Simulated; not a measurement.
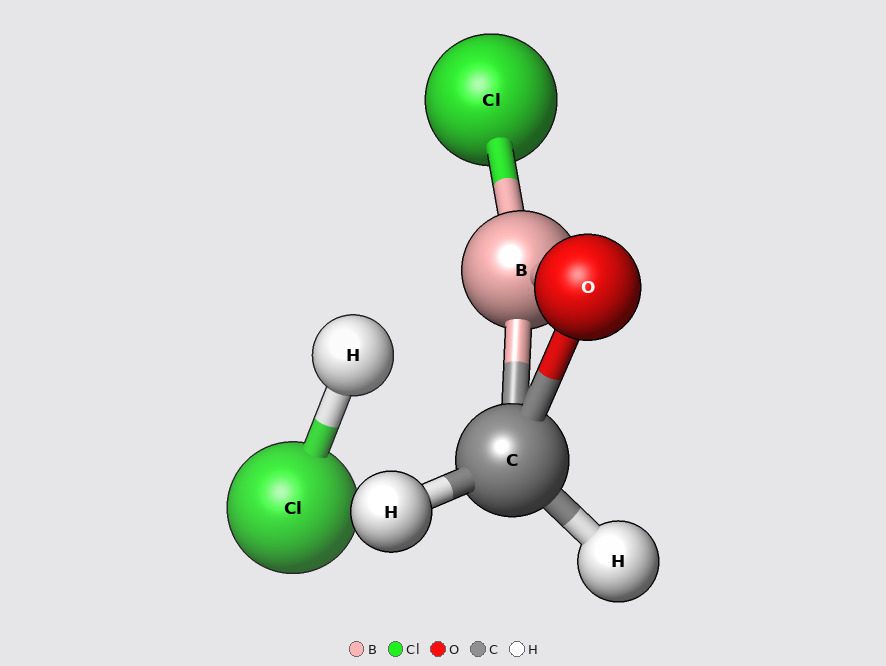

Ball-and-stick drawing of a structure. Every bond is drawn as one stick, whatever its order.

The computed structure is the end point of a PBE0-D4/def2-TZVP optimisation.

Question: What is the molecular formula?

Answer: CH₃BCl₂O, 8 atoms: 1 carbon, 3 hydrogen, 1 boron, 2 chlorine and 1 oxygen. Judged by distances it falls into 2 fragments: CH2BClO, HCl.

Question: Which point group does it belong to?

Answer: Cs.

Question: Count the bonded pairs by element.

Answer: 2 C–H, 1 C–B, 1 Cl–H, 1 C–O, 1 B–O, 1 B–Cl. Sticks follow a distance rule.

Question: How many atoms are distinct by symmetry?

Answer: 7: 1 B, 1 Cl, 1 O, 1 C, 1 H, 1 Cl, 2 H.

Run time: the PBE0-D4/def2-TZVP run behind this (8 atoms in its input) took 2.2 min of wall time on 4 threads of Arm Neoverse V2. The host was shared, so the time is rough. The program was a development build.
